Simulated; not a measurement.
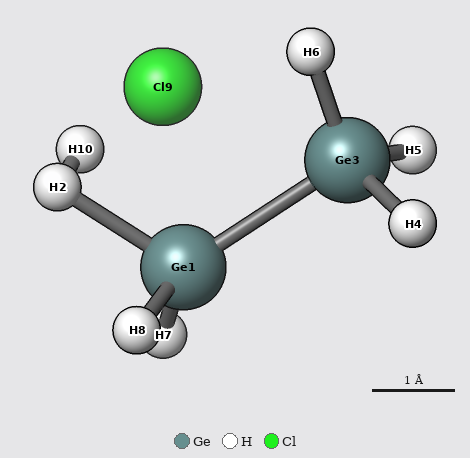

Figure 1. The starting structure (ball-and-stick view, seen at a tilt; atoms are numbered from 1 in the order of the input). Sticks mark near contacts. Bond lengths as drawn: Ge–Ge 2.45 Å, Ge–H 1.52 to 1.85 Å and H–H 0.83 Å.

Run report: Ge$_{2}$H$_{7}$Cl, molecular dynamics (part 1 of 4)

System: Ge$_{2}$H$_{7}$Cl.
Method: RHF/def2-SVP.

It belongs to a series of runs on one base structure; here: dynamics from the highest image of the converged band. Figures and captions count atoms from 1; the log counts them from 0 in places.

Input file:
```yaml
crystal:
  periodic: [false, false, false]
  atoms:
    - { symbol: Ge, position_ang: [0.080511, 0.025, -0.058838] }
    - { symbol: H, position_ang: [0.002749, 0.253918, 1.778632] }
    - { symbol: Ge, position_ang: [2.388448, -0.089804, -0.874696] }
    - { symbol: H, position_ang: [2.517905, -1.41712, -1.644973] }
    - { symbol: H, position_ang: [2.630576, 1.088101, -1.803889] }
    - { symbol: H, position_ang: [3.299543, -0.120094, 0.345097] }
    - { symbol: H, position_ang: [-1.01565, 0.905841, -0.624767] }
    - { symbol: H, position_ang: [-0.551386, -1.333027, 0.325876] }
    - { symbol: Cl, position_ang: [1.197122, 2.51846, 0.819382] }
    - { symbol: H, position_ang: [0.369883, 0.978827, 1.629176] }
basis:
  gaussian: { orbitals: def2-SVP }
hamiltonian:
  xc: hf
md:
  timestep: 0.5
  n_steps: 200
  ensemble: nve
  temperature: 300.0
  initial_velocities: maxwell_boltzmann
  seed: 10037
```

Run on 2 threads of Intel Xeon (Granite Rapids), 32 GiB of memory available, shared host.

Launch command:
```bash
dft run input.yaml --threads 2 --pin off --max-ram 3072MiB --backend cpu --events-out ev --progress --plain --runs-dir out
```

What the program printed:
```
Engine: dft, x86_64-unknown-linux-gnu
Functional definition: HF
  exchange = exact_x
  correlation = 0
1238 factors; integrals over basis functions are off by at most 5.8e-4 eV
mean field evaluation 1: about -125539.0165 eV, gradient 2.3e1 eV
mean field evaluation 2: about -125539.0188 eV, gradient 2.3e1 eV
mean field evaluation 4: about -125541.0446 eV, gradient 2.5e0 eV
mean field evaluation 8: about -125541.0693 eV, gradient 2.0e-4 eV
mean field -125541.06930295 eV, -4613.5492020905 hartree, gradient 1.6e-5 eV, S^2 0.000000; 0 other end points of the search recorded, 0 dependent functions left out
the calculation of the forces begins
reference -125541.06930295 eV, -4613.5492020905 hartree; 44, 44 occupied and 73, 73 virtual orbitals, 1238 factors
md step     0: t =     0.00 fs  T =   300.0 K  F+E_penalty+E_count = -125541.06930295 eV  E_kin = 0.310224 eV  conserved = -125540.75907896 eV  (29 SCF iters)
these checks for a lower state are left out or cut short: starts, cluster_reference, orbital_swaps, neighbouring_geometries, increment
1238 factors; integrals over basis functions are off by at most 6.1e-4 eV
mean field evaluation 16: about -125541.0628 eV, gradient 1.4e-4 eV
mean field -125541.06279817 eV, -4613.5489630443 hartree, gradient 4.5e-6 eV, S^2 0.000000; 0 other end points of the search recorded, 0 dependent functions left out
the calculation of the forces begins
reference -125541.06279817 eV, -4613.5489630443 hartree; 44, 44 occupied and 73, 73 virtual orbitals, 1238 factors
md step     1: t =     0.50 fs  T =   293.8 K  F+E_penalty+E_count = -125541.06279817 eV  E_kin = 0.303847 eV  conserved = -125540.75895092 eV  (26 SCF iters)
[... from here on the SCF iterations and repeated set-up lines of each step are left out, up to the last step ...]
md step     2: t =     1.00 fs  T =   277.0 K  F+E_penalty+E_count = -125541.04513171 eV  E_kin = 0.286412 eV  conserved = -125540.75872009 eV  (27 SCF iters)
md step     3: t =     1.50 fs  T =   252.7 K  F+E_penalty+E_count = -125541.01972504 eV  E_kin = 0.261265 eV  conserved = -125540.75845957 eV  (27 SCF iters)
md step     4: t =     2.00 fs  T =   224.7 K  F+E_penalty+E_count = -125540.99056223 eV  E_kin = 0.232329 eV  conserved = -125540.75823296 eV  (27 SCF iters)
md step     5: t =     2.50 fs  T =   196.5 K  F+E_penalty+E_count = -125540.96122037 eV  E_kin = 0.203152 eV  conserved = -125540.75806839 eV  (27 SCF iters)
md step     6: t =     3.00 fs  T =   170.6 K  F+E_penalty+E_count = -125540.93438859 eV  E_kin = 0.176427 eV  conserved = -125540.75796154 eV  (27 SCF iters)
md step     7: t =     3.50 fs  T =   148.9 K  F+E_penalty+E_count = -125540.91185939 eV  E_kin = 0.153961 eV  conserved = -125540.75789854 eV  (27 SCF iters)
md step     8: t =     4.00 fs  T =   132.3 K  F+E_penalty+E_count = -125540.89469560 eV  E_kin = 0.136824 eV  conserved = -125540.75787162 eV  (27 SCF iters)
md step     9: t =     4.50 fs  T =   121.3 K  F+E_penalty+E_count = -125540.88334119 eV  E_kin = 0.125461 eV  conserved = -125540.75787970 eV  (27 SCF iters)
md step    10: t =     5.00 fs  T =   115.8 K  F+E_penalty+E_count = -125540.87765564 eV  E_kin = 0.119735 eV  conserved = -125540.75792111 eV  (27 SCF iters)
md step    11: t =     5.50 fs  T =   115.1 K  F+E_penalty+E_count = -125540.87696569 eV  E_kin = 0.118979 eV  conserved = -125540.75798691 eV  (27 SCF iters)
md step    12: t =     6.00 fs  T =   118.1 K  F+E_penalty+E_count = -125540.88020462 eV  E_kin = 0.122140 eV  conserved = -125540.75806434 eV  (27 SCF iters)
md step    13: t =     6.50 fs  T =   123.8 K  F+E_penalty+E_count = -125540.88611422 eV  E_kin = 0.127974 eV  conserved = -125540.75814019 eV  (27 SCF iters)
md step    14: t =     7.00 fs  T =   130.8 K  F+E_penalty+E_count = -125540.89345359 eV  E_kin = 0.135250 eV  conserved = -125540.75820376 eV  (27 SCF iters)
md step    15: t =     7.50 fs  T =   138.2 K  F+E_penalty+E_count = -125540.90116642 eV  E_kin = 0.142918 eV  conserved = -125540.75824853 eV  (27 SCF iters)
md step    16: t =     8.00 fs  T =   145.3 K  F+E_penalty+E_count = -125540.90848661 eV  E_kin = 0.150214 eV  conserved = -125540.75827223 eV  (27 SCF iters)
md step    17: t =     8.50 fs  T =   151.5 K  F+E_penalty+E_count = -125540.91498312 eV  E_kin = 0.156708 eV  conserved = -125540.75827485 eV  (27 SCF iters)
md step    18: t =     9.00 fs  T =   156.9 K  F+E_penalty+E_count = -125540.92055432 eV  E_kin = 0.162294 eV  conserved = -125540.75826009 eV  (27 SCF iters)
md step    19: t =     9.50 fs  T =   161.6 K  F+E_penalty+E_count = -125540.92536538 eV  E_kin = 0.167129 eV  conserved = -125540.75823625 eV  (27 SCF iters)
md step    20: t =    10.00 fs  T =   165.9 K  F+E_penalty+E_count = -125540.92972316 eV  E_kin = 0.171508 eV  conserved = -125540.75821495 eV  (27 SCF iters)
md step    21: t =    10.50 fs  T =   169.9 K  F+E_penalty+E_count = -125540.93390042 eV  E_kin = 0.175691 eV  conserved = -125540.75820894 eV  (29 SCF iters)
md step    22: t =    11.00 fs  T =   173.8 K  F+E_penalty+E_count = -125540.93794772 eV  E_kin = 0.179721 eV  conserved = -125540.75822680 eV  (27 SCF iters)
md step    23: t =    11.50 fs  T =   177.3 K  F+E_penalty+E_count = -125540.94156493 eV  E_kin = 0.183294 eV  conserved = -125540.75827135 eV  (27 SCF iters)
md step    24: t =    12.00 fs  T =   179.6 K  F+E_penalty+E_count = -125540.94408476 eV  E_kin = 0.185752 eV  conserved = -125540.75833298 eV  (27 SCF iters)
md step    25: t =    12.50 fs  T =   180.1 K  F+E_penalty+E_count = -125540.94460658 eV  E_kin = 0.186210 eV  conserved = -125540.75839617 eV  (27 SCF iters)
md step    26: t =    13.00 fs  T =   177.7 K  F+E_penalty+E_count = -125540.94222832 eV  E_kin = 0.183785 eV  conserved = -125540.75844317 eV  (27 SCF iters)
md step    27: t =    13.50 fs  T =   172.0 K  F+E_penalty+E_count = -125540.93631111 eV  E_kin = 0.177852 eV  conserved = -125540.75845926 eV  (27 SCF iters)
md step    28: t =    14.00 fs  T =   162.7 K  F+E_penalty+E_count = -125540.92670327 eV  E_kin = 0.168268 eV  conserved = -125540.75843568 eV  (27 SCF iters)
md step    29: t =    14.50 fs  T =   150.4 K  F+E_penalty+E_count = -125540.91387879 eV  E_kin = 0.155509 eV  conserved = -125540.75836945 eV  (27 SCF iters)
md step    30: t =    15.00 fs  T =   136.1 K  F+E_penalty+E_count = -125540.89897477 eV  E_kin = 0.140710 eV  conserved = -125540.75826514 eV  (27 SCF iters)
md step    31: t =    15.50 fs  T =   121.4 K  F+E_penalty+E_count = -125540.88371370 eV  E_kin = 0.125579 eV  conserved = -125540.75813491 eV  (27 SCF iters)
md step    32: t =    16.00 fs  T =   108.5 K  F+E_penalty+E_count = -125540.87020516 eV  E_kin = 0.112207 eV  conserved = -125540.75799853 eV  (27 SCF iters)
md step    33: t =    16.50 fs  T =    99.4 K  F+E_penalty+E_count = -125540.86063258 eV  E_kin = 0.102752 eV  conserved = -125540.75788103 eV  (27 SCF iters)
md step    34: t =    17.00 fs  T =    95.8 K  F+E_penalty+E_count = -125540.85686601 eV  E_kin = 0.099060 eV  conserved = -125540.75780594 eV  (27 SCF iters)
md step    35: t =    17.50 fs  T =    98.9 K  F+E_penalty+E_count = -125540.86009483 eV  E_kin = 0.102305 eV  conserved = -125540.75778949 eV  (27 SCF iters)
md step    36: t =    18.00 fs  T =   109.0 K  F+E_penalty+E_count = -125540.87058710 eV  E_kin = 0.112755 eV  conserved = -125540.75783201 eV  (27 SCF iters)
md step    37: t =    18.50 fs  T =   125.5 K  F+E_penalty+E_count = -125540.88766668 eV  E_kin = 0.129744 eV  conserved = -125540.75792219 eV  (27 SCF iters)
md step    38: t =    19.00 fs  T =   146.8 K  F+E_penalty+E_count = -125540.90987869 eV  E_kin = 0.151834 eV  conserved = -125540.75804500 eV  (27 SCF iters)
md step    39: t =    19.50 fs  T =   171.2 K  F+E_penalty+E_count = -125540.93522464 eV  E_kin = 0.177035 eV  conserved = -125540.75819011 eV  (27 SCF iters)
md step    40: t =    20.00 fs  T =   196.3 K  F+E_penalty+E_count = -125540.96133859 eV  E_kin = 0.202985 eV  conserved = -125540.75835379 eV  (27 SCF iters)
md step    41: t =    20.50 fs  T =   219.6 K  F+E_penalty+E_count = -125540.98558908 eV  E_kin = 0.227062 eV  conserved = -125540.75852671 eV  (27 SCF iters)
md step    42: t =    21.00 fs  T =   238.4 K  F+E_penalty+E_count = -125541.00525487 eV  E_kin = 0.246570 eV  conserved = -125540.75868448 eV  (27 SCF iters)
md step    43: t =    21.50 fs  T =   250.6 K  F+E_penalty+E_count = -125541.01791308 eV  E_kin = 0.259125 eV  conserved = -125540.75878764 eV  (29 SCF iters)
md step    44: t =    22.00 fs  T =   254.5 K  F+E_penalty+E_count = -125541.02201322 eV  E_kin = 0.263215 eV  conserved = -125540.75879858 eV  (27 SCF iters)
md step    45: t =    22.50 fs  T =   250.2 K  F+E_penalty+E_count = -125541.01741216 eV  E_kin = 0.258714 eV  conserved = -125540.75869817 eV  (26 SCF iters)
md step    46: t =    23.00 fs  T =   239.0 K  F+E_penalty+E_count = -125541.00563871 eV  E_kin = 0.247146 eV  conserved = -125540.75849280 eV  (26 SCF iters)
md step    47: t =    23.50 fs  T =   224.0 K  F+E_penalty+E_count = -125540.98980186 eV  E_kin = 0.231595 eV  conserved = -125540.75820697 eV  (26 SCF iters)
md step    48: t =    24.00 fs  T =   209.2 K  F+E_penalty+E_count = -125540.97423227 eV  E_kin = 0.216360 eV  conserved = -125540.75787239 eV  (26 SCF iters)
md step    49: t =    24.50 fs  T =   199.7 K  F+E_penalty+E_count = -125540.96401322 eV  E_kin = 0.206493 eV  conserved = -125540.75751982 eV  (26 SCF iters)
md step    50: t =    25.00 fs  T =   200.5 K  F+E_penalty+E_count = -125540.96453209 eV  E_kin = 0.207359 eV  conserved = -125540.75717285 eV  (23 SCF iters)
md step    51: t =    25.50 fs  T =   216.9 K  F+E_penalty+E_count = -125540.98113162 eV  E_kin = 0.224282 eV  conserved = -125540.75684985 eV  (23 SCF iters)
md step    52: t =    26.00 fs  T =   253.7 K  F+E_penalty+E_count = -125541.01885966 eV  E_kin = 0.262295 eV  conserved = -125540.75656480 eV  (23 SCF iters)
md step    53: t =    26.50 fs  T =   315.2 K  F+E_penalty+E_count = -125541.08226871 eV  E_kin = 0.325924 eV  conserved = -125540.75634504 eV  (23 SCF iters)
md step    54: t =    27.00 fs  T =   405.0 K  F+E_penalty+E_count = -125541.17506664 eV  E_kin = 0.418813 eV  conserved = -125540.75625384 eV  (23 SCF iters)
md step    55: t =    27.50 fs  T =   524.9 K  F+E_penalty+E_count = -125541.29925385 eV  E_kin = 0.542815 eV  conserved = -125540.75643930 eV  (23 SCF iters)
md step    56: t =    28.00 fs  T =   672.9 K  F+E_penalty+E_count = -125541.45307005 eV  E_kin = 0.695868 eV  conserved = -125540.75720190 eV  (22 SCF iters)
md step    57: t =    28.50 fs  T =   839.2 K  F+E_penalty+E_count = -125541.62685105 eV  E_kin = 0.867814 eV  conserved = -125540.75903711 eV  (22 SCF iters)
md step    58: t =    29.00 fs  T =   999.8 K  F+E_penalty+E_count = -125541.79636619 eV  E_kin = 1.033838 eV  conserved = -125540.76252799 eV  (23 SCF iters)
md step    59: t =    29.50 fs  T =  1110.2 K  F+E_penalty+E_count = -125541.91580474 eV  E_kin = 1.148038 eV  conserved = -125540.76776721 eV  (22 SCF iters)
md step    60: t =    30.00 fs  T =  1108.9 K  F+E_penalty+E_count = -125541.91964522 eV  E_kin = 1.146664 eV  conserved = -125540.77298091 eV  (22 SCF iters)
md step    61: t =    30.50 fs  T =   947.8 K  F+E_penalty+E_count = -125541.75317103 eV  E_kin = 0.980072 eV  conserved = -125540.77309886 eV  (22 SCF iters)
md step    62: t =    31.00 fs  T =   661.2 K  F+E_penalty+E_count = -125541.44637091 eV  E_kin = 0.683695 eV  conserved = -125540.76267622 eV  (22 SCF iters)
md step    63: t =    31.50 fs  T =   416.0 K  F+E_penalty+E_count = -125541.17742589 eV  E_kin = 0.430209 eV  conserved = -125540.74721686 eV  (22 SCF iters)
md step    64: t =    32.00 fs  T =   416.5 K  F+E_penalty+E_count = -125541.17549239 eV  E_kin = 0.430707 eV  conserved = -125540.74478504 eV  (22 SCF iters)
md step    65: t =    32.50 fs  T =   692.5 K  F+E_penalty+E_count = -125541.47493288 eV  E_kin = 0.716075 eV  conserved = -125540.75885761 eV  (22 SCF iters)
md step    66: t =    33.00 fs  T =  1062.3 K  F+E_penalty+E_count = -125541.87058414 eV  E_kin = 1.098474 eV  conserved = -125540.77211057 eV  (22 SCF iters)
md step    67: t =    33.50 fs  T =  1328.5 K  F+E_penalty+E_count = -125542.14865872 eV  E_kin = 1.373822 eV  conserved = -125540.77483678 eV  (22 SCF iters)
md step    68: t =    34.00 fs  T =  1419.4 K  F+E_penalty+E_count = -125542.23859149 eV  E_kin = 1.467779 eV  conserved = -125540.77081224 eV  (28 SCF iters)
md step    69: t =    34.50 fs  T =  1365.4 K  F+E_penalty+E_count = -125542.17750012 eV  E_kin = 1.411918 eV  conserved = -125540.76558196 eV  (23 SCF iters)
md step    70: t =    35.00 fs  T =  1228.6 K  F+E_penalty+E_count = -125542.03201178 eV  E_kin = 1.270439 eV  conserved = -125540.76157275 eV  (23 SCF iters)
md step    71: t =    35.50 fs  T =  1062.6 K  F+E_penalty+E_count = -125541.85785827 eV  E_kin = 1.098803 eV  conserved = -125540.75905530 eV  (23 SCF iters)
md step    72: t =    36.00 fs  T =   903.4 K  F+E_penalty+E_count = -125541.69180993 eV  E_kin = 0.934205 eV  conserved = -125540.75760493 eV  (24 SCF iters)
md step    73: t =    36.50 fs  T =   772.8 K  F+E_penalty+E_count = -125541.55587114 eV  E_kin = 0.799097 eV  conserved = -125540.75677386 eV  (24 SCF iters)
md step    74: t =    37.00 fs  T =   683.5 K  F+E_penalty+E_count = -125541.46305565 eV  E_kin = 0.706790 eV  conserved = -125540.75626589 eV  (24 SCF iters)
md step    75: t =    37.50 fs  T =   643.6 K  F+E_penalty+E_count = -125541.42149065 eV  E_kin = 0.665559 eV  conserved = -125540.75593162 eV  (24 SCF iters)
md step    76: t =    38.00 fs  T =   658.4 K  F+E_penalty+E_count = -125541.43654288 eV  E_kin = 0.680805 eV  conserved = -125540.75573749 eV  (24 SCF iters)
md step    77: t =    38.50 fs  T =   730.6 K  F+E_penalty+E_count = -125541.51129084 eV  E_kin = 0.755542 eV  conserved = -125540.75574892 eV  (35 SCF iters)
md step    78: t =    39.00 fs  T =   860.1 K  F+E_penalty+E_count = -125541.64554303 eV  E_kin = 0.889410 eV  conserved = -125540.75613352 eV  (34 SCF iters)
md step    79: t =    39.50 fs  T =  1040.7 K  F+E_penalty+E_count = -125541.83334940 eV  E_kin = 1.076163 eV  conserved = -125540.75718597 eV  (32 SCF iters)
md step    80: t =    40.00 fs  T =  1256.6 K  F+E_penalty+E_count = -125542.05879905 eV  E_kin = 1.299476 eV  conserved = -125540.75932343 eV  (31 SCF iters)
md step    81: t =    40.50 fs  T =  1477.0 K  F+E_penalty+E_count = -125542.29031915 eV  E_kin = 1.527326 eV  conserved = -125540.76299280 eV  (31 SCF iters)
md step    82: t =    41.00 fs  T =  1650.9 K  F+E_penalty+E_count = -125542.47540847 eV  E_kin = 1.707157 eV  conserved = -125540.76825162 eV  (31 SCF iters)
md step    83: t =    41.50 fs  T =  1710.8 K  F+E_penalty+E_count = -125542.54279916 eV  E_kin = 1.769124 eV  conserved = -125540.77367517 eV  (31 SCF iters)
md step    84: t =    42.00 fs  T =  1598.8 K  F+E_penalty+E_count = -125542.42818329 eV  E_kin = 1.653325 eV  conserved = -125540.77485817 eV  (30 SCF iters)
md step    85: t =    42.50 fs  T =  1329.3 K  F+E_penalty+E_count = -125542.14052963 eV  E_kin = 1.374559 eV  conserved = -125540.76597018 eV  (30 SCF iters)
md step    86: t =    43.00 fs  T =  1049.1 K  F+E_penalty+E_count = -125541.83458822 eV  E_kin = 1.084811 eV  conserved = -125540.74977672 eV  (30 SCF iters)
md step    87: t =    43.50 fs  T =   974.1 K  F+E_penalty+E_count = -125541.75094664 eV  E_kin = 1.007333 eV  conserved = -125540.74361392 eV  (30 SCF iters)
md step    88: t =    44.00 fs  T =  1180.4 K  F+E_penalty+E_count = -125541.97643843 eV  E_kin = 1.220654 eV  conserved = -125540.75578402 eV  (32 SCF iters)
md step    89: t =    44.50 fs  T =  1515.0 K  F+E_penalty+E_count = -125542.33732346 eV  E_kin = 1.566627 eV  conserved = -125540.77069655 eV  (29 SCF iters)
md step    90: t =    45.00 fs  T =  1767.3 K  F+E_penalty+E_count = -125542.60294892 eV  E_kin = 1.827504 eV  conserved = -125540.77544525 eV  (29 SCF iters)
md step    91: t =    45.50 fs  T =  1841.0 K  F+E_penalty+E_count = -125542.67574785 eV  E_kin = 1.903697 eV  conserved = -125540.77205054 eV  (29 SCF iters)
md step    92: t =    46.00 fs  T =  1756.5 K  F+E_penalty+E_count = -125542.58278829 eV  E_kin = 1.816348 eV  conserved = -125540.76644070 eV  (22 SCF iters)
md step    93: t =    46.50 fs  T =  1579.7 K  F+E_penalty+E_count = -125542.39529176 eV  E_kin = 1.633534 eV  conserved = -125540.76175813 eV  (23 SCF iters)
md step    94: t =    47.00 fs  T =  1373.1 K  F+E_penalty+E_count = -125542.17854454 eV  E_kin = 1.419867 eV  conserved = -125540.75867804 eV  (23 SCF iters)
md step    95: t =    47.50 fs  T =  1180.5 K  F+E_penalty+E_count = -125541.97763921 eV  E_kin = 1.220718 eV  conserved = -125540.75692078 eV  (34 SCF iters)
md step    96: t =    48.00 fs  T =  1028.2 K  F+E_penalty+E_count = -125541.81927591 eV  E_kin = 1.063242 eV  conserved = -125540.75603397 eV  (33 SCF iters)
md step    97: t =    48.50 fs  T =   930.0 K  F+E_penalty+E_count = -125541.71732883 eV  E_kin = 0.961657 eV  conserved = -125540.75567229 eV  (33 SCF iters)
md step    98: t =    49.00 fs  T =   891.7 K  F+E_penalty+E_count = -125541.67765741 eV  E_kin = 0.922045 eV  conserved = -125540.75561213 eV  (33 SCF iters)
md step    99: t =    49.50 fs  T =   914.4 K  F+E_penalty+E_count = -125541.70132389 eV  E_kin = 0.945583 eV  conserved = -125540.75574050 eV  (34 SCF iters)
md step   100: t =    50.00 fs  T =   996.3 K  F+E_penalty+E_count = -125541.78626489 eV  E_kin = 1.030224 eV  conserved = -125540.75604074 eV  (34 SCF iters)
md step   101: t =    50.50 fs  T =  1132.4 K  F+E_penalty+E_count = -125541.92755744 eV  E_kin = 1.170960 eV  conserved = -125540.75659756 eV  (33 SCF iters)
md step   102: t =    51.00 fs  T =  1313.8 K  F+E_penalty+E_count = -125542.11620691 eV  E_kin = 1.358588 eV  conserved = -125540.75761927 eV  (32 SCF iters)
md step   103: t =    51.50 fs  T =  1524.8 K  F+E_penalty+E_count = -125542.33620546 eV  E_kin = 1.576750 eV  conserved = -125540.75945544 eV  (24 SCF iters)
md step   104: t =    52.00 fs  T =  1738.0 K  F+E_penalty+E_count = -125542.55976543 eV  E_kin = 1.797221 eV  conserved = -125540.76254393 eV  (31 SCF iters)
md step   105: t =    52.50 fs  T =  1909.7 K  F+E_penalty+E_count = -125542.74189406 eV  E_kin = 1.974763 eV  conserved = -125540.76713123 eV  (26 SCF iters)
md step   106: t =    53.00 fs  T =  1979.5 K  F+E_penalty+E_count = -125542.81934373 eV  E_kin = 2.046978 eV  conserved = -125540.77236602 eV  (25 SCF iters)
```

The run behind this (10 atoms in its input) took 5 min of wall time on 2 threads of Intel Xeon 6975P-C (Granite Rapids). The machine was shared with other jobs. The program was a development build.
